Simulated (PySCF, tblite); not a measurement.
**C7H10BBr: geometry, infrared bands and NMR shifts**

Aim: predict the infrared bands and NMR shifts of C7H10BBr (`C#C[C@@H]1CCC[C@@H]1BBr`).

The runs use tblite 0.8.0 and PySCF 2.14.0, with density-fitted response routines of our own; the level of theory stands in each step. All values are computed, except where a source is named. Atoms are numbered from 0 throughout.

### Step 1. The starting structure

19 atoms, charge 0, multiplicity 1; geometry from: force field or distance geometry start.

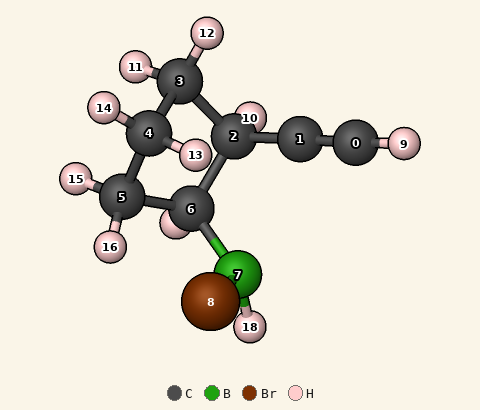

As it starts; carbon dark grey, boron green, bromine brown, hydrogen pink, atoms numbered; sticks join atoms by distance.

### Step 2. Relaxing the molecule with GFN2-xTB

Job settings and geometry (Å):

```
{"job": {"kind": "relax", "xc": "GFN2-xTB", "basis": "xTB"}, "charge": 0, "multiplicity": 1}
C      1.736800     2.221100    -0.189800
C      0.864200     1.462000    -0.580700
C     -0.158600     0.536500    -1.031900
C     -1.414400     0.820200    -0.204300
C     -1.005400     0.074500     1.095000
C     -0.735400    -1.292700     0.463200
C      0.162700    -0.891300    -0.698600
B      1.666900    -1.062200    -0.201500
Br     1.947800    -1.236400     1.781300
H      2.473700     2.916200     0.150900
H     -0.332200     0.703600    -2.104800
H     -2.278700     0.328800    -0.671600
H     -1.567700     1.884100     0.038800
H     -0.037300     0.478600     1.492200
H     -1.808900     0.049600     1.824000
H     -1.652200    -1.739800     0.082900
H     -0.181500    -1.929400     1.187200
H     -0.028900    -1.517300    -1.573900
H      2.339100    -1.796700    -0.866000
```

On the command line:

```
> OMP_NUM_THREADS=1 python probes_run.py task.json out
```

This one command runs all jobs of the session in turn.

Log:

```text
step      E/eV     max force
  0    -689.44797    2.627
  1    -689.62440    5.887
  2    -689.89762    1.914
  3    -690.05101    0.945
  4    -690.18002    0.778
  5    -690.23768    0.682
  6    -690.29677    0.528
  7    -690.31989    0.532
  8    -690.34564    0.502
  9    -690.36528    0.375
 10    -690.38569    0.297
 11    -690.40612    0.296
 12    -690.42687    0.471
 13    -690.44485    0.422
 14    -690.45811    0.271
 15    -690.46831    0.242
 16    -690.48014    0.327
 17    -690.49346    0.390
 18    -690.50412    0.254
 19    -690.51076    0.247
 20    -690.51545    0.220
 21    -690.52020    0.229
 22    -690.52491    0.185
 23    -690.52897    0.139
 24    -690.53264    0.139
 25    -690.53632    0.136
 26    -690.53999    0.138
 27    -690.54335    0.113
 28    -690.54626    0.112
 29    -690.54875    0.125
 30    -690.55096    0.120
 31    -690.55309    0.097
 32    -690.55528    0.099
 33    -690.55739    0.112
 34    -690.55910    0.103
 35    -690.56043    0.079
 36    -690.56172    0.080
 37    -690.56333    0.114
 38    -690.56532    0.131
 39    -690.56717    0.108
 40    -690.56859    0.076
 41    -690.56999    0.084
 42    -690.57187    0.144
 43    -690.57433    0.177
 44    -690.57684    0.139
 45    -690.57866    0.080
 46    -690.57968    0.074
 47    -690.58037    0.065
 48    -690.58096    0.055
 49    -690.58140    0.047
 50    -690.58171    0.039
 51    -690.58192    0.044
 52    -690.58211    0.035
 53    -690.58231    0.027
 54    -690.58246    0.027
 55    -690.58264    0.032
 56    -690.58281    0.029
 57    -690.58296    0.027
 58    -690.58311    0.026
 59    -690.58327    0.030
 60    -690.58344    0.031
 61    -690.58362    0.028
 62    -690.58378    0.029
 63    -690.58390    0.025
 64    -690.58399    0.024
 65    -690.58404    0.016
 66    -690.58407    0.011
 67    -690.58410    0.012
 68    -690.58413    0.012
 69    -690.58416    0.014
 70    -690.58418    0.010
 71    -690.58419    0.009
```

The steps of the relaxation: (not every step is listed)

| step | energy from step 0 (eV) | largest force (eV/Å) |
| --- | --- | --- |
| 0 | 0.0000 | 2.6269 |
| 1 | -0.1764 | 5.8866 |
| 2 | -0.4496 | 1.9142 |
| 3 | -0.6030 | 0.9447 |
| 4 | -0.7320 | 0.7779 |
| 5 | -0.7897 | 0.6825 |
| 6 | -0.8488 | 0.5279 |
| 7 | -0.8719 | 0.5320 |
| 8 | -0.8977 | 0.5025 |
| 13 | -0.9969 | 0.4216 |
| 18 | -1.0561 | 0.2538 |
| 23 | -1.0810 | 0.1394 |
| 28 | -1.0983 | 0.1120 |
| 33 | -1.1094 | 0.1124 |
| 38 | -1.1173 | 0.1311 |
| 43 | -1.1264 | 0.1772 |
| 48 | -1.1330 | 0.0552 |
| 53 | -1.1343 | 0.0273 |
| 58 | -1.1351 | 0.0264 |
| 63 | -1.1359 | 0.0248 |
| 66 | -1.1361 | 0.0112 |
| 67 | -1.1361 | 0.0118 |
| 68 | -1.1362 | 0.0124 |
| 69 | -1.1362 | 0.0137 |
| 70 | -1.1362 | 0.0103 |
| 71 | -1.1362 | 0.0095 |

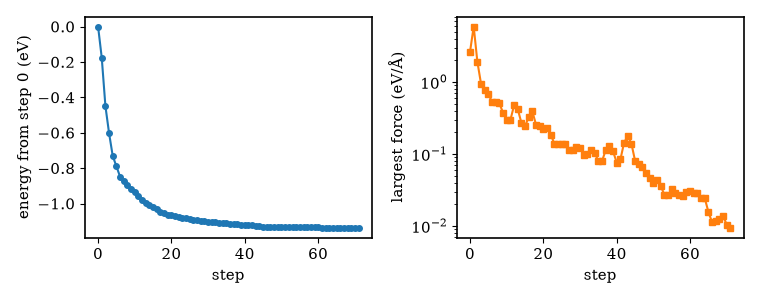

Energy and largest force along the relaxation.

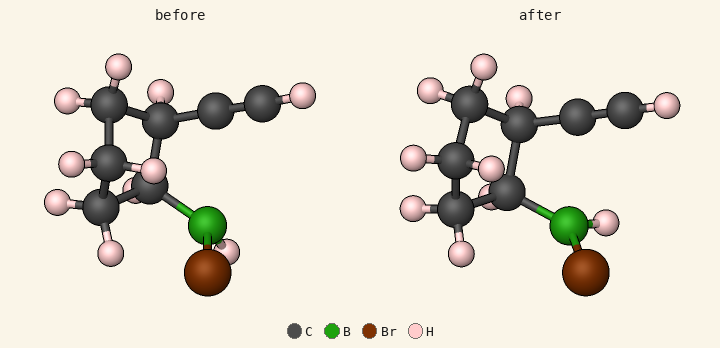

Before and after, at one scale.

Distances of close pairs at the start and the end, largest changes first:

| bond | before (Å) | after (Å) | change (Å) |
| --- | --- | --- | --- |
| B7–Br8 | 2.010 | 1.860 | -0.150 |
| C2–C6 | 1.501 | 1.568 | +0.067 |
| C4–H13 | 1.122 | 1.092 | -0.030 |
| C3–C4 | 1.553 | 1.524 | -0.029 |
| B7–H18 | 1.197 | 1.173 | -0.024 |
| C0–C1 | 1.221 | 1.198 | -0.023 |
| C5–H16 | 1.112 | 1.090 | -0.022 |
| C5–C6 | 1.522 | 1.543 | +0.021 |

The end geometry stands in the next job.

### Step 3. Infrared spectrum with GFN2-xTB

Job settings and geometry (Å):

```
{"job": {"kind": "ir", "xc": "GFN2-xTB", "basis": "xTB"}, "charge": 0, "multiplicity": 1}
C      1.880804     2.072727    -0.265081
C      0.984368     1.349140    -0.594690
C     -0.131318     0.493257    -0.968199
C     -1.387266     0.870712    -0.167976
C     -1.265807     0.030815     1.097850
C     -0.807553    -1.323381     0.562640
C      0.180343    -0.992636    -0.576028
B      1.731181    -1.052057    -0.241597
Br     2.366155    -1.181790     1.501660
H      2.682352     2.687153     0.020164
H     -0.288853     0.594648    -2.045815
H     -2.279083     0.579436    -0.725895
H     -1.431538     1.940851     0.032480
H     -0.503493     0.456216     1.753239
H     -2.200540    -0.035236     1.652528
H     -1.666091    -1.867354     0.163041
H     -0.356729    -1.938124     1.341951
H     -0.040783    -1.626537    -1.441450
H      2.524047    -1.048591    -1.106282
```

Log:

```text
mode    cm-1     km/mol
  1      26.7      0.27
  2      67.2      0.35
  3     128.3      4.03
  4     145.2      8.11
  5     182.9      1.59
  6     232.1     21.24
  7     270.7      2.20
  8     389.9      2.10
  9     437.0      3.67
 10     466.9      4.08
 11     582.6      5.91
 12     615.9     10.33
 13     653.9     61.96
 14     668.8     26.30
 15     692.1     59.00
 16     754.6     34.35
 17     825.8      8.40
 18     836.9      4.66
 19     878.8      5.18
 20     936.4      3.56
 21     975.4      2.33
 22    1009.7     10.62
 23    1012.2      2.33
 24    1067.6     60.54
 25    1081.7     11.04
 26    1105.3     18.93
 27    1115.3     19.88
 28    1140.8     76.60
 29    1162.4      0.64
 30    1177.5      2.86
 31    1223.7      8.99
 32    1237.7      2.18
 33    1277.6      1.93
 34    1294.1      3.76
 35    1299.3      0.79
 36    1318.2      0.26
 37    1324.6      0.39
 38    1479.6      0.25
 39    1491.5      2.13
 40    1505.9      6.39
 41    2278.1      7.25
 42    2627.4     91.76
 43    2923.9     14.73
 44    2939.4     41.59
 45    2970.8     25.13
 46    2977.8      3.62
 47    2993.2    112.76
 48    3000.9     36.09
 49    3007.4     38.28
 50    3014.9     51.44
 51    3391.9      6.27
```

Which atoms move in the most intense modes:

| cm⁻¹ | km/mol | atoms |
| --- | --- | --- |
| 654 | 62.0 | H9 50 %, H18 19 %, B7 15 % |
| 692 | 59.0 | B7 35 %, H18 27 %, H9 15 % |
| 1068 | 60.5 | H18 29 %, H15 15 %, B7 11 % |
| 1141 | 76.6 | H18 23 %, B7 18 %, H17 18 % |
| 2627 | 91.8 | H18 92 % |
| 2939 | 41.6 | H10 75 %, H17 16 % |
| 2993 | 112.8 | H13 60 %, H11 21 % |
| 3015 | 51.4 | H14 78 % |

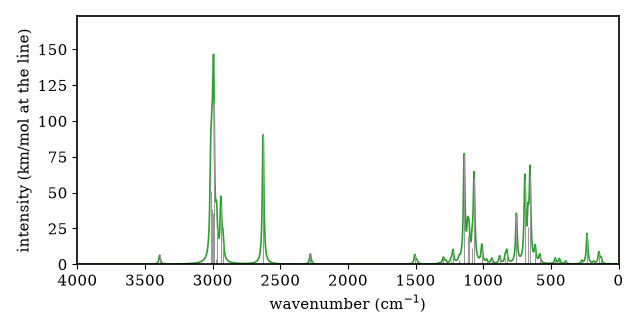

The infrared spectrum from these modes, unscaled. Lines are broadened to a width of 14 cm⁻¹ (Lorentzian).

### Step 4. Nuclear shieldings: PBE0/pcSseg-1

Same as in step 3 but for these lines:

```diff
@@ -1,2 +1,2 @@
-{"job": {"kind": "ir", "xc": "GFN2-xTB", "basis": "xTB"}, "charge": 0, "multiplicity": 1}
+{"job": {"kind": "nmr", "xc": "PBE0", "basis": "pcSseg-1"}, "charge": 0, "multiplicity": 1}
 C      1.880804     2.072727    -0.265081
```

With the program's defaults for keys left out, this is: GIAO PBE0/pcSseg-1 NMR shielding, non-relativistic, gas phase.

Log:

```text
coarse grid: 73496 points
cycle   1  E = -2870.6903591483  dE =  2.876e-02  |g| = 7.996e-01  |ddm| = 4.195e+00
cycle   2  E = -2870.6944097473  dE = -4.051e-03  |g| = 5.480e-01  |ddm| = 9.466e-01
cycle   3  E = -2870.7414699049  dE = -4.706e-02  |g| = 1.545e-01  |ddm| = 6.331e-01
cycle   4  E = -2870.7469475542  dE = -5.478e-03  |g| = 3.339e-02  |ddm| = 2.003e-01
cycle   5  E = -2870.7471981887  dE = -2.506e-04  |g| = 8.561e-03  |ddm| = 4.439e-02
cycle   6  E = -2870.7472146337  dE = -1.644e-05  |g| = 4.077e-03  |ddm| = 1.097e-02
cycle   7  E = -2870.7472182824  dE = -3.649e-06  |g| = 1.341e-03  |ddm| = 3.923e-03
final grid: 156464 points
cycle   8  E = -2870.7473008233  dE =  1.347e-06  |g| = 2.760e-03  |ddm| = 4.004e-03
cycle   9  E = -2870.7472934704  dE =  7.353e-06  |g| = 6.115e-03  |ddm| = 6.397e-03
cycle  10  E = -2870.7473026755  dE = -9.205e-06  |g| = 2.639e-04  |ddm| = 4.415e-03
cycle  11  E = -2870.7473026940  dE = -1.850e-08  |g| = 2.395e-05  |ddm| = 3.091e-04
cycle  12  E = -2870.7473026941  dE = -1.360e-10  |g| = 6.661e-06  |ddm| = 3.498e-05
converged SCF energy = -2870.7473026941

GIAO shielding tensors (ppm)
atom      isotropic    diamagn.    paramagn.     s11        s22        s33       span
  0 C      104.691     257.722    -153.031     36.129     44.255    233.690    197.561
  1 C       93.790     266.396    -172.607     -8.933     -0.067    290.369    299.301
  2 C      156.840     243.052     -86.213    132.482    163.231    174.806     42.323
  3 C      146.145     247.451    -101.306    119.883    155.076    163.477     43.594
  4 C      156.542     247.026     -90.484    131.338    167.429    170.859     39.521
  5 C      154.706     246.063     -91.358    131.432    161.920    170.764     39.332
  6 C      148.691     249.479    -100.788    121.200    151.723    173.149     51.950
  7 B       25.158     188.219    -163.061    -31.658     -1.211    108.342    140.001
  8 Br    2165.835    3124.159    -958.324   1438.680   2153.200   2905.625   1466.945
  9 H       30.035      34.272      -4.237     24.507     25.690     39.908     15.401
 10 H       28.481      28.629      -0.147     24.247     25.766     35.430     11.183
 11 H       29.976      30.453      -0.477     24.925     27.440     37.562     12.637
 12 H       29.747      29.394       0.354     25.416     27.341     36.485     11.070
 13 H       29.618      30.028      -0.411     25.891     28.761     34.201      8.310
 14 H       29.959      29.293       0.667     24.959     26.870     38.050     13.091
 15 H       30.191      30.207      -0.016     24.938     27.452     38.182     13.244
 16 H       29.089      30.094      -1.005     23.502     29.459     34.306     10.804
 17 H       29.177      30.968      -1.791     23.704     27.646     36.182     12.479
 18 H       24.028      27.743      -3.715     20.959     24.766     26.359      5.400
```

Wall time 1.8 min (1 thread of Arm Neoverse N1, shared host); peak memory 1 GiB.

Shifts follow as δ = σ(reference) − σ, with reference shieldings (ppm) from runs at the same level and on the same kind of geometry: 1H TMS 31.72, 13C TMS 186.9, 11B BF3·OEt2 100.1, 79Br HBr 2622. The references are single molecules in the gas phase.

| atoms | environment | σ (ppm) | δ (ppm) | δ scaled to CDCl3 |
| --- | --- | --- | --- | --- |
| C1 | alkyne carbon | 93.8 | 93.1 | 89.0 |
| C0 | terminal alkyne carbon | 104.7 | 82.2 | 78.3 |
| C3 | sp3 CH2 in a ring | 146.1 | 40.8 | 37.9 |
| C6 | sp3 CH bonded to B | 148.7 | 38.2 | 35.4 |
| C5 | sp3 CH2 in a ring | 154.7 | 32.2 | 29.5 |
| C4 | sp3 CH2 in a ring | 156.5 | 30.4 | 27.7 |
| C2 | propargylic sp3 CH | 156.8 | 30.1 | 27.4 |
| H18 | hydrogen on a boron bonded to C, Br | 24.03 | 7.69 | – |
| H10 | hydrogen on a propargylic sp3 CH | 28.48 | 3.24 | 3.16 |
| H16 | hydrogen on an sp3 CH2 in a ring | 29.09 | 2.63 | 2.58 |
| H17 | hydrogen on an sp3 CH bonded to B | 29.18 | 2.54 | 2.50 |
| H13 | hydrogen on an sp3 CH2 in a ring | 29.62 | 2.10 | 2.08 |
| H12 | hydrogen on an sp3 CH2 in a ring | 29.75 | 1.97 | 1.96 |
| H14 | hydrogen on an sp3 CH2 in a ring | 29.96 | 1.76 | 1.76 |
| H11 | hydrogen on an sp3 CH2 in a ring | 29.98 | 1.74 | 1.75 |
| H9 | hydrogen on a terminal alkyne carbon | 30.04 | 1.68 | 1.69 |
| H15 | hydrogen on an sp3 CH2 in a ring | 30.19 | 1.53 | 1.54 |
| B7 | boron bonded to C, Br, H | 25.2 | 74.9 | – |
| Br8 | bromine bonded to B | 2166 | 456 | – |

The scaled column applies a straight-line fit of computed shieldings to shifts measured in CDCl3, with any fitted terms for Cl, Br or S neighbours (root-mean-square error 0.16 ppm for H, 1.9 ppm for C).

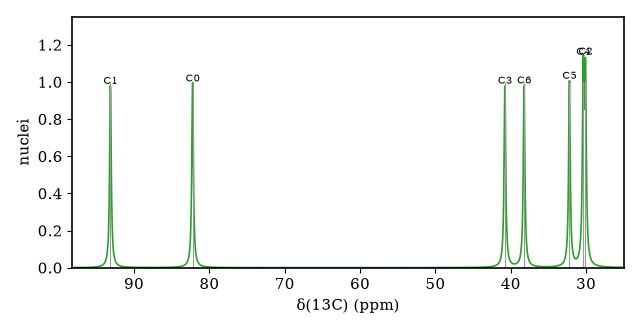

13C lines at the computed shifts, without couplings. Lines are broadened to a width of 0.25 ppm (Lorentzian).

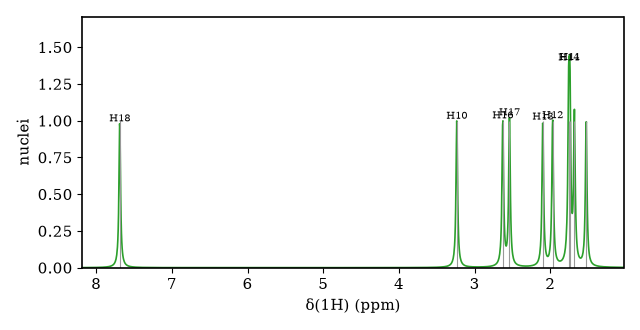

1H lines at the computed shifts, without couplings. Lines are broadened to a width of 0.02 ppm (Lorentzian).

The run also stored atomic charges by several schemes (e):

| atoms | Mulliken | IAO | Hirshfeld | ESP fit |
| --- | --- | --- | --- | --- |
| C0 | -0.37 | -0.24 | -0.11 | -0.42 |
| C1 | 0.22 | -0.03 | -0.03 | 0.02 |
| C2 | -0.21 | -0.11 | 0.00 | -0.09 |
| C3 | -0.14 | -0.25 | -0.06 | -0.14 |
| C4 | -0.22 | -0.26 | -0.07 | -0.04 |
| C5 | -0.15 | -0.26 | -0.08 | -0.11 |
| C6 | -0.42 | -0.26 | -0.09 | 0.26 |
| B7 | 0.35 | 0.03 | 0.12 | -0.03 |
| Br8 | -0.20 | 0.01 | -0.02 | -0.06 |

IAO charges:

C0 -0.24; C1 -0.03; C2 -0.11; C3 -0.25; C4 -0.26; C5 -0.26; C6 -0.26; B7 0.03; Br8 0.01; H9 0.20; H10 0.16; H11 0.13; H12 0.15; H13 0.14; H14 0.14; H15 0.13; H16 0.14; H17 0.15; H18 0.02

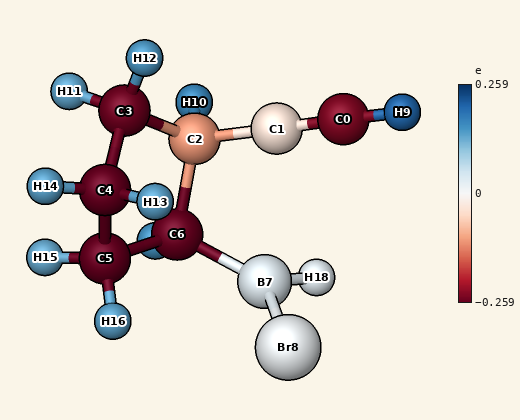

IAO charges, as colours on the atoms.

Mayer bond orders: C0–C1 2.54, C1–C2 0.94, C2–C3 1.03, C3–C4 1.02, C4–C5 1.03, C5–C6 1.03, C6–B7 0.95, B7–Br8 1.17, C6–C2 0.95.

Ring of atoms C2, C3, C4, C5, C6: NICS(0) -6.5, NICS(1) -4.1, NICS(1)zz -5.0 ppm (means of both faces).

Orbitals, density, ELF and potential are computed afterwards from the orbital file.

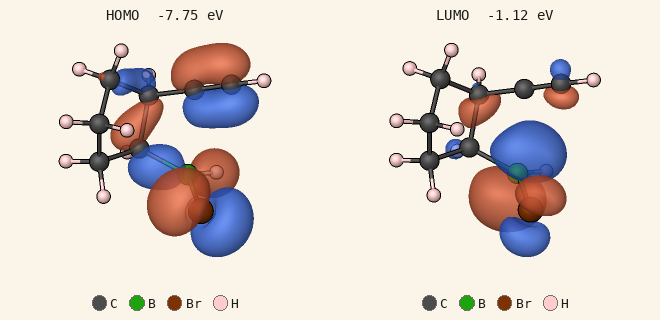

Frontier orbitals at PBE0/pcSseg-1; each surface holds 70 % of the orbital's density, blue and red mark the sign.

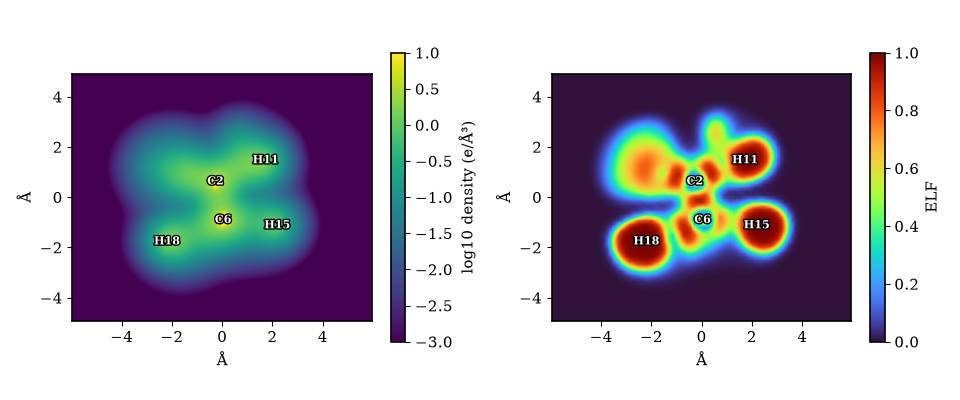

Density (left) and ELF (right) in a plane through or near 5 of the atoms.

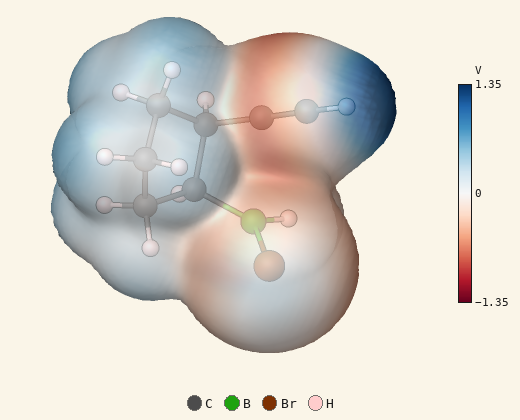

Electrostatic potential on the surface of density 0.002 e/bohr³; red is low, blue high. It runs from -0.72 V near C0 to 1.35 V near H9.

### Step 5. What came out

| quantity | value |
| --- | --- |
| strongest single infrared mode (GFN2-xTB) | 2993 cm⁻¹, 113 km/mol |
| zero-point energy (GFN2-xTB) | 94.7 kcal/mol |
| 13C shifts against TMS (PBE0/pcSseg-1) | 93.1, 82.2, 40.8, 38.2, 32.2, 30.4, 30.1 ppm |
| 1H shifts against TMS (PBE0/pcSseg-1) | 7.69, 3.24, 2.63, 2.54, 2.10, 1.97, 1.76, 1.74, 1.68, 1.53 ppm |
| 11B shifts against BF3·OEt2 (PBE0/pcSseg-1) | 74.9 ppm |
| 79Br shifts against HBr (PBE0/pcSseg-1) | 456 ppm |
| surface potential, least and greatest | -0.72 V and 1.35 V |

What this shows: Over 71 steps the energy fell by 1.136 eV; of the close pairs, B7–Br8 changed most, 2.010 to 1.860 Å. All 51 modes are real, so the xTB geometry is a minimum. The strongest single mode, at 2993 cm⁻¹, moves mainly H13. Unscaled tight-binding wavenumbers are off by several per cent, some by more. Its intensities can rank the bands wrongly. At PBE0/pcSseg-1: The widest tensor belongs to Br8: span 1467 ppm, with a paramagnetic part of -958 ppm. By nearest atom (PBE0/pcSseg-1), the HOMO sits on Br8 40 %; C0 15 % and the LUMO on B7 54 %; Br8 14 %. Spin-orbit coupling is left out, which matters for shieldings and couplings at and beside the heavy atoms.
